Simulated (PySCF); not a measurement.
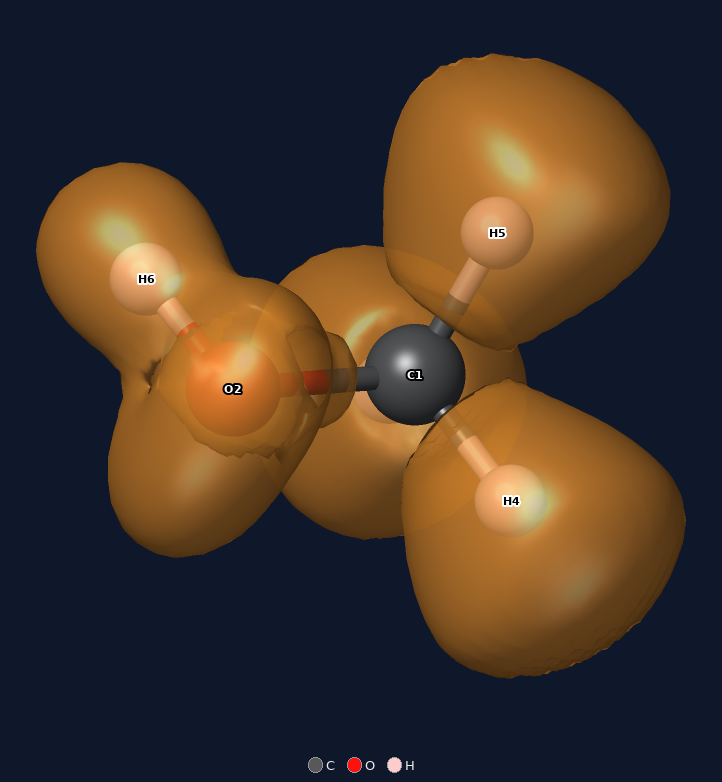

*CH₄O. Isosurface of the ELF at 0.75 (orange), seen at an oblique angle. Only the valence region is drawn (cores and ρ < 0.01 e/Å³ removed).*

Geometry: PBE0-D3(BJ)/def2-TZVP.

Computed with PBE0/pcSseg-2, SCF density, gas phase, non-relativistic in PySCF.

| atom | x (Å) | y (Å) | z (Å) |
| --- | --- | --- | --- |
| C | -0.3474 | 0.0442 | -0.0239 |
| O | 0.9136 | -0.4407 | -0.4230 |
| H | -0.6404 | -0.3193 | 0.9688 |
| H | -1.0751 | -0.3243 | -0.7475 |
| H | -0.3930 | 1.1404 | -0.0234 |
| H | 1.5712 | -0.1287 | 0.2016 |

What do the ELF domains correspond to?

Answer. The surface consists of three regions around hydrogen nuclei and one joined region spread over several atoms (H, O), in which their bonds and any lone pairs are merged.

Values along some short contacts:
C–O (1.41 Å): the ELF peaks at about 0.90 between the atoms: a shared but strongly polarised pair. O–H (0.96 Å): the ELF climbs to about 1 towards the hydrogen, as it does in any bond to H; an ordinary covalent bond to hydrogen.

Run time: a run of the PBE0/pcSseg-2 NMR shielding calculation behind this (6 atoms in its input) took 9.2 s on one thread of Arm Neoverse N1, with a peak memory of 0.44 GiB. The host was shared, so the time is rough.
